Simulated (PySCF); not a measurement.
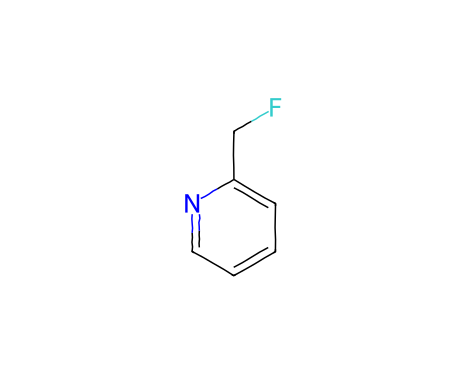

Skeletal drawing of a molecule.

> Give its SMILES.

FCc1ccccn1

> Give the formula, hydrogens included.

C6H6FN.

More results for the same structure follow; atom numbers are the same in all pictures, views and colours differ. The geometry was computed by an optimisation with GFN2-xTB. No frequency run is at hand to confirm it as a minimum.

**Geometry**

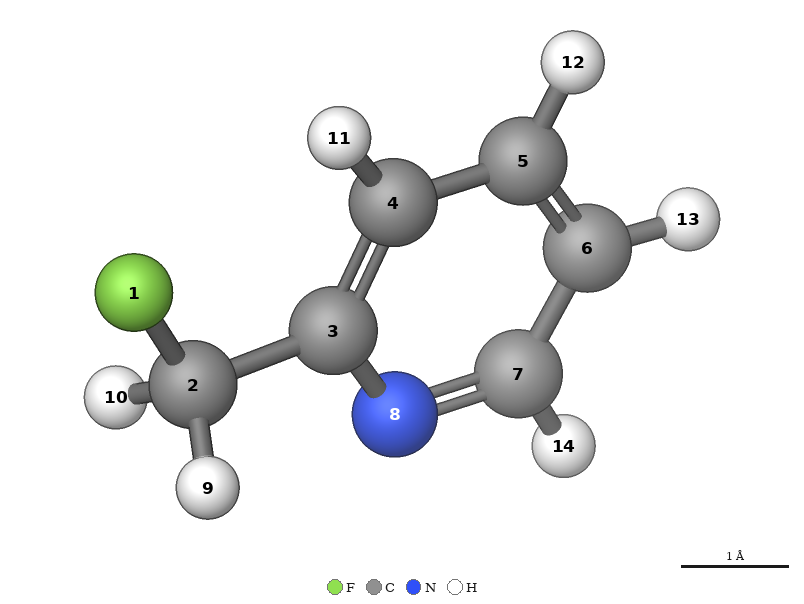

No frequency run is at hand to confirm it as a minimum.

> Describe the coordination of atom 4.

C4 has 3 neighbours (C3 at 1.39, C5 at 1.39, H11 at 1.08 Å); the arrangement is trigonal planar.

> What is the geometry at C2?

C2 has 4 neighbours (F1 at 1.37, C3 at 1.50, H9 at 1.10, H10 at 1.10 Å); the arrangement is tetrahedral.

> Describe the coordination of atom 3.

C3 has 3 neighbours (C2 at 1.50, C4 at 1.39, N8 at 1.33 Å); the arrangement is trigonal planar.

> What is the geometry at N8?

N8 has 2 neighbours (C3 at 1.33, C7 at 1.32 Å); the arrangement is bent.

> What is the dihedral angle C4–C5–C6–C7?

0° in size, that is syn (eclipsed).

**Electronic properties**

No frequency run is at hand to confirm it as a minimum. Method: B3LYP/pcJ-1, gas phase (PySCF 2.14.0).

Computed properties:

- dipole moment: 1.83 D
- HOMO energy (Kohn–Sham orbital): −7.35 eV
- LUMO energy (Kohn–Sham orbital): −1.10 eV
- HOMO–LUMO gap: 6.25 eV

**Spin–spin coupling**

No frequency run is at hand to confirm it as a minimum. Method: B3LYP/pcJ-1 indirect spin-spin coupling, non-relativistic, gas phase (PySCF 2.14.0). Isotopes: 13C, 19F, 1H, 15N.

Give the spin–spin coupling constants of these pairs, with the number of bonds between them: F1/C2, C3/N8, C7/N8, F1/C3, F1/H9, F1/H10, C4/N8, C6/N8, N8/H14, F1/C4, F1/N8, N8/H11, N8/H13, N8/H9.

```csv
pair,bonds apart,J (Hz)
"F1, C2",1,−223.3
"C3, N8",1,−2.3
"C7, N8",1,−2.2
"F1, C3",2,19.7
"F1, H9",2,53.8
"F1, H10",2,53.8
"C4, N8",2,1.9
"C6, N8",2,2.5
"N8, H14",2,−11.8
"F1, C4",3,9.0
"F1, N8",3,−7.0
"N8, H11",3,−0.9
"N8, H13",3,−1.5
"N8, H9",3,−0.7
```

Density functionals are unreliable for couplings to fluorine, so those rows may be far off.

**Quadrupole coupling**

No frequency run is at hand to confirm it as a minimum. Electric field gradients from the ground-state density, B3LYP/pcJ-1 (PySCF 2.14.0), non-relativistic apart from any core potentials.

Give the largest field-gradient component, the quadrupole coupling constant and the asymmetry for 14N at N8 (Q = 20.44 mb).

```
atom  V_zz (a.u.)  e²qQ/h (MHz)     η
  N8       −1.108         −5.32  0.31
```

Cost: the B3LYP/pcJ-1 indirect spin-spin coupling run behind this (14 atoms in its input) took 1.8 min on one thread (processor not recorded).
